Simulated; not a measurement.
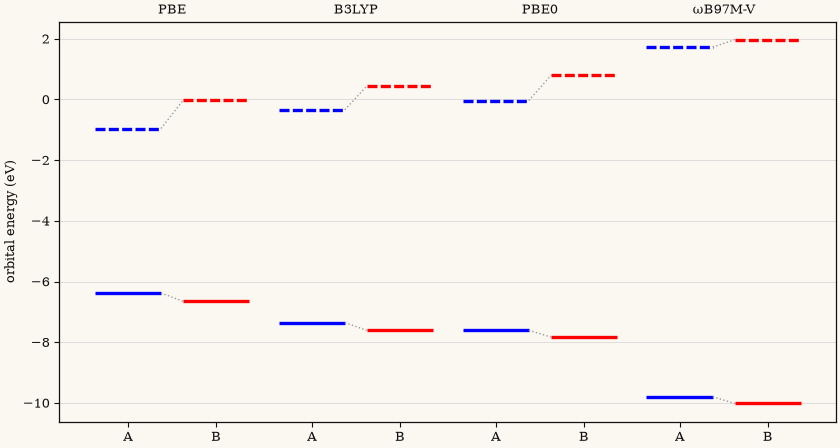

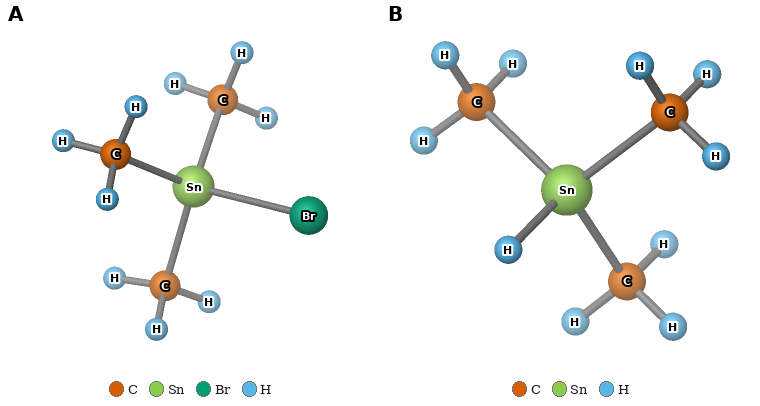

One change: A, C₃H₉BrSn (SMILES [CH3][Sn]([CH3])([CH3])[Br]), becomes B, C₃H₁₀Sn (SMILES [CH3][SnH]([CH3])[CH3]). Br on Sn is replaced by H. HOMO (solid) and LUMO (dashed) computed in def2-TZVPP at PBE0-D4/def2-TZVP geometries, both minima by their frequencies, gas phase. Empty levels above zero depend strongly on the basis.

Question: What does the change do to HOMO and LUMO?

Answer: PBE: the HOMO falls by 0.27 eV, the LUMO rises by 0.93 eV, and the separation goes from 5.42 to 6.62 eV. B3LYP: the HOMO falls by 0.25 eV, the LUMO rises by 0.79 eV, and the separation goes from 7.01 to 8.06 eV. PBE0: the HOMO falls by 0.22 eV, the LUMO rises by 0.83 eV, and the separation goes from 7.57 to 8.62 eV. ωB97M-V: the HOMO falls by 0.22 eV, the LUMO rises by 0.25 eV, and the separation goes from 11.52 to 11.98 eV.

Question: Do the functionals agree on the effect?

Answer: They agree on the direction for both levels; the HOMO shift lies between −0.27 and −0.22 eV and the LUMO shift between 0.25 and 0.93 eV, while the separations themselves differ by up to 6.1 eV between functionals.

Caveats: core potentials past krypton; spin-orbit coupling is left out, and with Sn it can shift these values.
